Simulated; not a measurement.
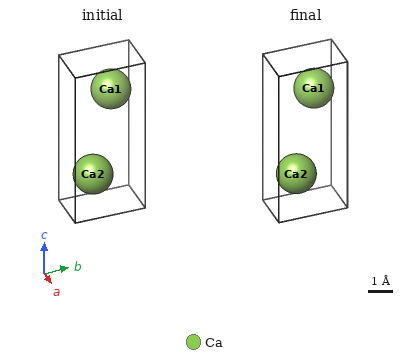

The structure of crystalline Ca (built on the hcp type) (coarse preliminary run) before (left) and after (right) a relaxation, at one scale.

Style: spheres-only. Shown: the cell of the calculation, from a free direction.

Theory: DFT PBE, scalar-relativistic, plane waves, PAW.

Input file:
```yaml
crystal:
  lattice:
    - [3.9453825678, 0.0, 0.0]
    - [-1.9726912839, 3.4168015314, 0.0]
    - [0.0, 0.0, 6.4441248608]
  atoms:
    - { symbol: Ca, position: [0.3333333333, 0.6666666667, 0.75] }
    - { symbol: Ca, position: [0.6666666667, 0.3333333333, 0.25] }
basis:
  ecutwfc: 420
  ecutrho_ratio: 4
kpoints:
  mp_grid: { grid: [6, 6, 4] }
hamiltonian:
  xc: pbe
scf:
  occupations: { method: gaussian, width: 0.05 }
output:
  forces: true
  stress: true
  eigenvalues: true
relax:
  f_tol: 0.03
  max_steps: 60
  cell: { stress_tol: 0.3 }
```

Question: Describe what moved and what it gained.

Answer: After 2 accepted moves (3 points after the start) the energy has fallen by 5.8 meV per cell of the calculation. All forces vanish by symmetry, so only the cell relaxes. The pressure goes from −0.42 to 0.11 GPa. At 1 point the geometry stayed and the basis and grid were re-selected for the new cell (energy shift of 0.1 meV per cell of the calculation at most each time). No atom moves by more than 0.005 Å relative to the cell. The volume changes by −3.3 %, with a = b 3.945 → 3.866 Å (−2.0 %), c 6.444 → 6.490 Å (+0.7 %). Some distances before and after: Ca1–Ca1 3.945 → 3.866 Å, Ca1–Ca2 3.946 → 3.938 Å. The space group stays P6_3/mmc (No. 194). The run took roughly 6 core-seconds on a shared host.
